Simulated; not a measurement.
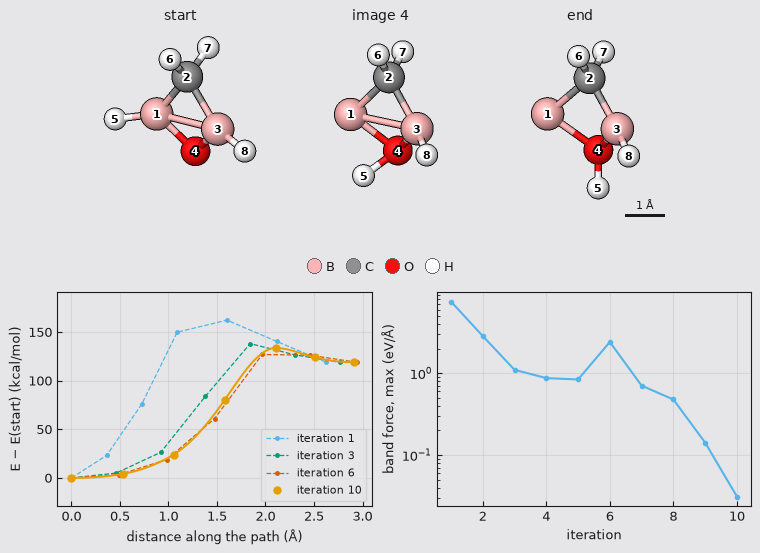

NEB run on CH4B2O. Images are numbered from 0 (start) to 6 (end). The plot follows the band through its iterations. The picture is a ball-and-stick view, seen at a tilt.

These are results of an electronic-structure code, RKS B3LYP-D4/STO-3G, not measurements. Run with 5 movable images; climbing image; force threshold 0.05 eV/Å; iteration limit 60; starting path through a guess of the saddle point.

### Judge this run.

The result is final at these settings. The band converged in 10 iterations. The largest component of the band force went from 7.5 to 0.031 eV/Å. The climbing image converged on the top of the path. Its vibrational analysis gives one imaginary mode (1375i cm⁻¹), as a transition state must have. The first iteration put the highest image at 162.3 kcal/mol. Forward barrier 133.7 kcal/mol, backward barrier 14.8 kcal/mol, with image 4 at the top; the reaction energy is +118.9 kcal/mol.

Limits of the set-up: STO-3G is a minimal basis, so the numbers are rough.

Wall-clock times: B3LYP-D4/STO-3G vibrational analysis, 31 s; B3LYP-D4/STO-3G path search (8 atoms), 48 s. They ran on one thread of Arm Neoverse V2. The times give a sense of scale, and aren't a controlled comparison. The hosts were shared, so the times are rough. The program was a development build.
